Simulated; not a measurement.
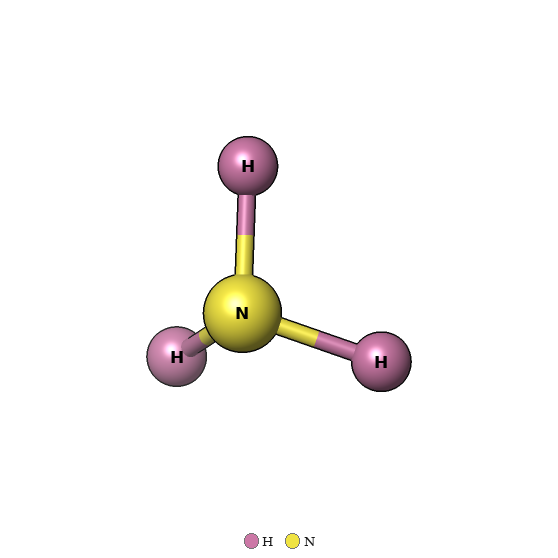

The picture shows a molecular structure as a ball-and-stick model. Every bond is drawn as one stick, whatever its order.

What is the molecular formula?

NH3, 4 atoms: 1 nitrogen and 3 hydrogen.

How many atoms are distinct by symmetry?

2: 3 H, 1 N.

Give the symmetry (Schoenflies symbol).

C3v.

How many bonds of each kind are drawn?

3 N–H. Sticks follow a distance rule.

More results for the same structure follow; atom numbers are the same in all pictures, views and colours differ. The geometry was computed by an optimisation with PBE0-D4/def2-TZVP.

## Electronic properties

Properties computed with RKS PBE0-D4/def2-TZVPP.

What does the calculation give?

- HOMO energy (Kohn–Sham orbital): −7.58 eV
- LUMO energy (Kohn–Sham orbital): 1.03 eV
- HOMO–LUMO gap: 8.62 eV

## Vibrations

Harmonic vibrations computed with RKS PBE0-D4/def2-TZVP at a stationary point of the same level.

How many vibrational modes are there, and where do they lie?

6 modes: 1031, 1669, 1670, 3502, 3631, 3631 cm⁻¹.

## Charges

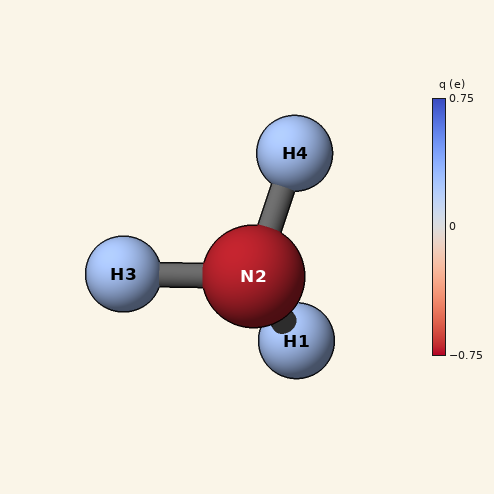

Atoms are coloured by their Mulliken charges. Method: RKS PBE0-D4/def2-TZVP.

Give the Mulliken charges atom by atom.

```
atom  value (e)
  H1       0.23
  N2      −0.70
  H3       0.23
  H4       0.23
```

Mulliken values depend strongly on the basis set and can even reverse the polarity of a bond.

Wall times with 4 atoms in the input: PBE0-D4/def2-TZVPP, 0.1 s; PBE0-D4/def2-TZVP relaxation, 0.4 s; PBE0-D4/def2-TZVP vibrational analysis, 1.2 s. They ran on 4 threads of AMD EPYC 9R45. Launch command: `dft run in.yaml --threads 4 --pin off --events-out ev --progress --plain --max-ram 9574MiB`. Each time covers all that its run computed. The hosts were shared, and the program was a development build.
